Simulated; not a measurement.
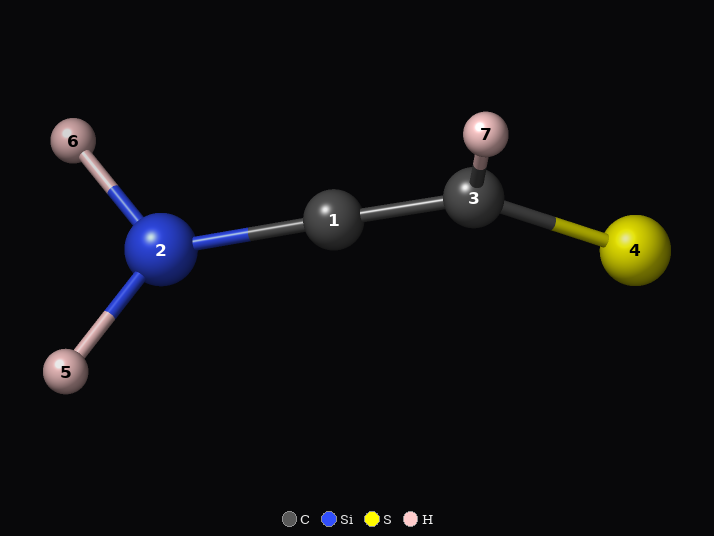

Numbered structure. State: charge −1, singlet. The geometry was computed by an optimisation with PBE-D4/def2-SVPD. No frequency run is at hand to confirm it as a minimum.

Which atoms are bonded, and how long are the bonds?

| bond | length (Å) |
| --- | --- |
| C1–Si2 | 1.693 |
| C1–C3 | 1.351 |
| Si2–H5 | 1.508 |
| Si2–H6 | 1.508 |
| C3–S4 | 1.732 |
| C3–H7 | 1.116 |

Run time: the run behind this (7 atoms in its input) needed 25 s on 2 threads of Arm Neoverse V2. The host was shared, and the program was a development build.
